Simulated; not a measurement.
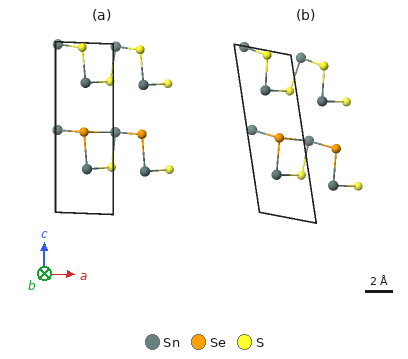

The structure of solid Sn₄SeS₃ (a generated structure, set up in Pm) before (left) and after (right) a relaxation, at one scale.

Style: ball-and-stick. Shown: the cell of the calculation, repeated 2 × 1 × 1 with one cell outlined, along the b axis.

Method: DFT PBE, scalar-relativistic, plane waves, PAW. (plane-wave cutoff 420 eV; k-point mesh 6 × 8 × 2; occupations gaussian; smearing width 0.02 eV; no spin polarisation; cell and atoms relaxed; force threshold 0.01 eV/Å; at most 80 steps)

> Summarise the run.

A Sn atom moves most relative to the cell: 0.55 Å roughly along +a. Largest moves by element: Sn 0.55 Å, S 0.47 Å, Se 0.30 Å. The drawn cell changes as follows: a 4.302 → 4.288 Å (−0.3 %), b 4.157 → 4.138 Å (−0.5 %), c 12.652 → 12.606 Å (−0.4 %), β 92.3° → 109.4°; the volume changes by −6.7 %. Near-neighbour distances that change, for instance: Se–Sn 3.119 → 3.019 Å, Se–Sn 2.870 → 2.953 Å, Se–Sn 2.762 → 2.745 Å, S–Sn 2.623 → 2.606 Å. Among the angles between lasting bonds that change: Se–Sn–S 91.3° → 87.3°, Se–Sn–Se 92.8° → 89.0°, Sn–Se–Sn 92.8° → 89.0°. The space group stays Pm (No. 6). The energy falls by 15.7 meV per atom in 13 accepted moves (15 points after the start). The largest force component goes from 0.086 to 0.0045 eV/Å. The pressure goes from 0.23 to 0.00 GPa. The SCF was repeated twice at an unchanged geometry on a basis and grid sized afresh for the cell, which shifted the energy by 0.3 meV per atom at most.

The PBE cell relaxation behind this (8 atoms in its input) took 15 min of wall time on one thread of Intel Xeon Platinum 8259CL (Skylake/Cascade Lake), with a peak memory of 0.73 GiB. Command: `dft run input.yaml --threads 1 --pin off --max-ram 2560MiB --backend cpu --events-out ev --progress --plain --runs-dir out`. The host was shared, so the time is rough. The program was a development build.
